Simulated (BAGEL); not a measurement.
# Si2H5 (SMILES [SiH2][SiH3]) at ROHF/def2-SVPD (density fitting with qzvpp-jkfit)

What is the energy change on altering one bond length of Si2H5 at ROHF/def2-SVPD (density fitting with qzvpp-jkfit)? 

Program for the calculation: BAGEL 1.2.2.

**1. The system as given**

Si2H5 has 7 atoms, charge 0, and is taken as a doublet. As SMILES, `[SiH2][SiH3]`. Geometry: relaxed at PBE0-D4/def2-TZVP.

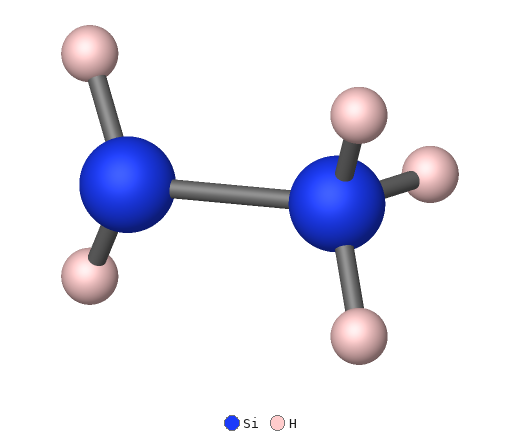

Viewed from a chosen angle; silicon blue, hydrogen pink.

**2. The energy at ROHF/def2-SVPD (density fitting with qzvpp-jkfit)**

Contents of input.json:

```json
{ "bagel": [

{
  "title": "molecule",
  "basis": "def2-svpd.json",
  "df_basis": "qzvpp-jkfit",
  "angstrom": "true",
  "geometry": [
    { "atom": "Si", "xyz": [      -0.209600,      -1.361200,      -0.191100 ] },
    { "atom": "Si", "xyz": [       0.357900,       0.889200,      -0.062000 ] },
    { "atom": "H", "xyz": [      -0.002600,      -2.123900,       1.070300 ] },
    { "atom": "H", "xyz": [      -1.573600,      -1.624600,      -0.725600 ] },
    { "atom": "H", "xyz": [       0.210000,       1.502800,      -1.408000 ] },
    { "atom": "H", "xyz": [      -0.495800,       1.643100,       0.898600 ] },
    { "atom": "H", "xyz": [       1.774900,       1.006800,       0.372200 ] }
  ]
},

{
  "title": "rohf",
  "nopen": 1
},

{
  "title": "print",
  "file": "orbitals.molden",
  "orbitals": "true"
}

]}
```

The basis set def2-SVPD is read from a file made from the Basis Set Exchange's data (not shown).

Command:

```console
$ BAGEL_NUM_THREADS=1 BAGEL input.json > input.out
```

Standard output:

```text
* using 1 threads per process

  ===============================================================
  ===============================================================

  *** Geometry ***

  { "atom" : "Si", "xyz" : [     -0.396087,     -2.572295,     -0.361127 ] },
  { "atom" : "Si", "xyz" : [      0.676333,      1.680344,     -0.117163 ] },
  { "atom" : "H", "xyz" : [     -0.004913,     -4.013589,      2.022574 ] },
  { "atom" : "H", "xyz" : [     -2.973673,     -3.070049,     -1.371185 ] },
  { "atom" : "H", "xyz" : [      0.396842,      2.839880,     -2.660734 ] },
  { "atom" : "H", "xyz" : [     -0.936926,      3.105009,      1.698108 ] },
  { "atom" : "H", "xyz" : [      3.354075,      1.902576,      0.703356 ] },

  Number of auxiliary basis functions:      346

  Since a DF basis is specified, we compute 2- and 3-index integrals:
    o Being stored without compression. Storage requirement is 0.021 GB

  Number of basis functions:       88
  Number of electrons      :       33

    * METHOD: MOLECULE                             0.09

  *** Open-shell HF ***

  === Nuclear Repulsion ===
    82.7973840228

      * DIIS with orbital gradients will be used.

  === ROHF iteration (def2-svpd.json) ===
      0       -580.48923543          0.01698218           0.06
      1       -580.53831098          0.00548969           0.06
      2       -580.54439636          0.00224261           0.06
      3       -580.54580811          0.00070302           0.06
      4       -580.54606407          0.00034144           0.05
      5       -580.54612456          0.00006908           0.06
      6       -580.54616859          0.00001271           0.06
      7       -580.54617699          0.00000519           0.06
      8       -580.54617791          0.00000208           0.06
      9       -580.54617785          0.00000068           0.05
     10       -580.54617793          0.00000024           0.06
     11       -580.54617795          0.00000009           0.06
     12       -580.54617795          0.00000003           0.05
     13       -580.54617795          0.00000001           0.05
     14       -580.54617795          0.00000000           0.05
    * SCF iteration converged.

    * S^2 (ROHF) is 0.7500

    * Permanent dipole moment:
           (    0.019298,    -0.031857,    -0.025894) a.u.

    * METHOD: ROHF                                 0.91

    * METHOD: PRINT                                0.01

  ===============================================================
```

It took 1.1 s on 1 thread of Arm Neoverse V2, shared host.

**3. The distorted shape at the same level**

Contents of job.json:

```json
{ "bagel" : [

{
  "title" : "molecule",
  "basis" : "def2-svpd.json",
  "df_basis" : "qzvpp-jkfit",
  "angstrom" : true,
  "geometry" : [
    { "atom" : "Si", "xyz" : [      -0.634702,      -1.396480,      -0.321361 ] },
    { "atom" : "Si", "xyz" : [      -0.067202,       0.853920,      -0.192261 ] },
    { "atom" : "H", "xyz" : [      -0.427702,      -2.159180,       0.940039 ] },
    { "atom" : "H", "xyz" : [      -1.998702,      -1.659880,      -0.855861 ] },
    { "atom" : "H", "xyz" : [      -0.215102,       1.467520,      -1.538261 ] },
    { "atom" : "H", "xyz" : [      -0.920902,       1.607820,       0.768339 ] },
    { "atom" : "H", "xyz" : [       1.774900,       1.006800,       0.372200 ] }
  ]
},

{ "title" : "rohf", "nopen" : 1 },

{ "title" : "print", "file" : "orbitals.molden", "orbitals" : true }

]}
```

The basis set def2-SVPD is read from a file made from the Basis Set Exchange's data (not shown).

Command:

```console
$ BAGEL_NUM_THREADS=1 BAGEL job.json > job.out
```

Standard output:

```text
* using 1 threads per process

  ===============================================================
  ===============================================================

  *** Geometry ***

  { "atom" : "Si", "xyz" : [     -1.199413,     -2.638965,     -0.607284 ] },
  { "atom" : "Si", "xyz" : [     -0.126993,      1.613675,     -0.363321 ] },
  { "atom" : "H", "xyz" : [     -0.808240,     -4.080259,      1.776416 ] },
  { "atom" : "H", "xyz" : [     -3.776999,     -3.136719,     -1.617343 ] },
  { "atom" : "H", "xyz" : [     -0.406484,      2.773211,     -2.906892 ] },
  { "atom" : "H", "xyz" : [     -1.740253,      3.038339,      1.451950 ] },
  { "atom" : "H", "xyz" : [      3.354075,      1.902576,      0.703356 ] },

  Number of auxiliary basis functions:      346

  Since a DF basis is specified, we compute 2- and 3-index integrals:
    o Being stored without compression. Storage requirement is 0.021 GB

  Number of basis functions:       88
  Number of electrons      :       33

    * METHOD: MOLECULE                             0.09

  *** Open-shell HF ***

  === Nuclear Repulsion ===
    81.3445986031

      * DIIS with orbital gradients will be used.

  === ROHF iteration (def2-svpd.json) ===
      0       -580.44981728          0.01641951           0.06
      1       -580.49801854          0.00527605           0.05
      2       -580.50409401          0.00219274           0.06
      3       -580.50551192          0.00076951           0.06
      4       -580.50580000          0.00037389           0.06
      5       -580.50587272          0.00006656           0.06
      6       -580.50592508          0.00001633           0.06
      7       -580.50593190          0.00000598           0.06
      8       -580.50593309          0.00000249           0.06
      9       -580.50593314          0.00000070           0.06
     10       -580.50593325          0.00000029           0.06
     11       -580.50593325          0.00000008           0.06
     12       -580.50593325          0.00000003           0.06
     13       -580.50593325          0.00000001           0.06
     14       -580.50593325          0.00000000           0.06
    * SCF iteration converged.

    * S^2 (ROHF) is 0.7500

    * Permanent dipole moment:
           (    0.323212,     0.045971,     0.065506) a.u.

    * METHOD: ROHF                                 0.91

    * METHOD: PRINT                                0.01

  ===============================================================
```

Wall time 1.1 s (1 thread of Arm Neoverse V2, shared host).

**4. Results**

Level: ROHF/def2-SVPD (density fitting with qzvpp-jkfit).

```
                                                          quantity          value
                                         first shape: total energy  -580.54618 Eh
                                        first shape: dipole moment         0.12 D
                                                 first shape: ⟨S²⟩          0.750
                                     distorted shape: total energy  -580.50593 Eh
                                    distorted shape: dipole moment         0.85 D
                                             distorted shape: ⟨S²⟩          0.750
energy change with the Si2–H7 bond stretched from 1.487 to 1.933 Å       1.095 eV
```

**Reading.** With the Si2–H7 bond stretched from 1.487 to 1.933 Å the energy rises by 1.10 eV (106 kJ/mol). The first shape isn't relaxed at this level, so the change isn't measured from a minimum.
